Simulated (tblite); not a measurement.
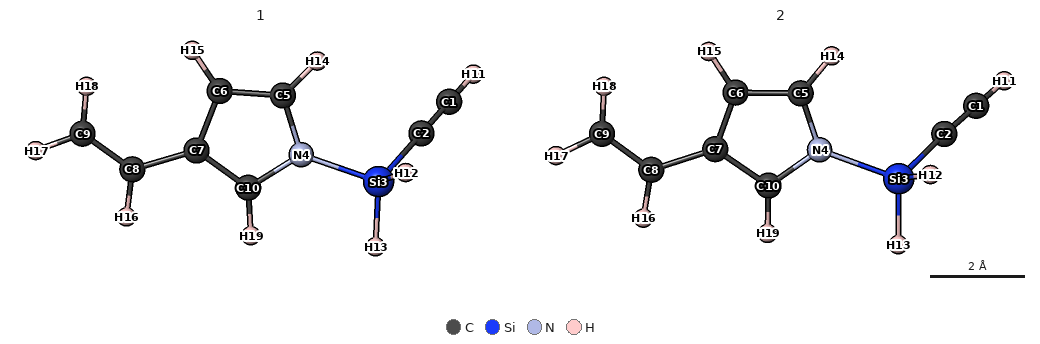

Two geometries of C$_{8}$H$_{9}$NSi, drawn at one scale. One is the start of a relaxation, the other its converged end. A ball-and-stick model, seen at a tilt.

Level of theory: GFN2-xTB geometry optimisation, gas phase in tblite. 

Question: Which of the two is the end point?

Answer: Structure 1 is the relaxed one. The energy falls by 8.24 kcal/mol in 75 geometry steps. The atom that moves furthest after the best rigid fit is H11 (0.27 Å). By element the largest moves are H 0.27 Å, C 0.17 Å, N 0.11 Å, Si 0.08 Å. Some distances before and after: C6–C7 1.353 → 1.427 Å, Si3–N4 1.808 → 1.752 Å, N4–C5 1.331 → 1.372 Å, C5–C6 1.395 → 1.357 Å. Among the angles between lasting bonds that change: N4–C10–H19 127.9° → 120.6°, C8–C9–H17 116.0° → 121.8°, C7–C10–H19 123.9° → 129.4°.

Cost: the GFN2-xTB geometry optimisation behind this (19 atoms in its input) took 1.1 s (wall time) on one thread of Arm Neoverse N1, with a peak memory of 0.18 GiB. The host was shared, so the time is rough.
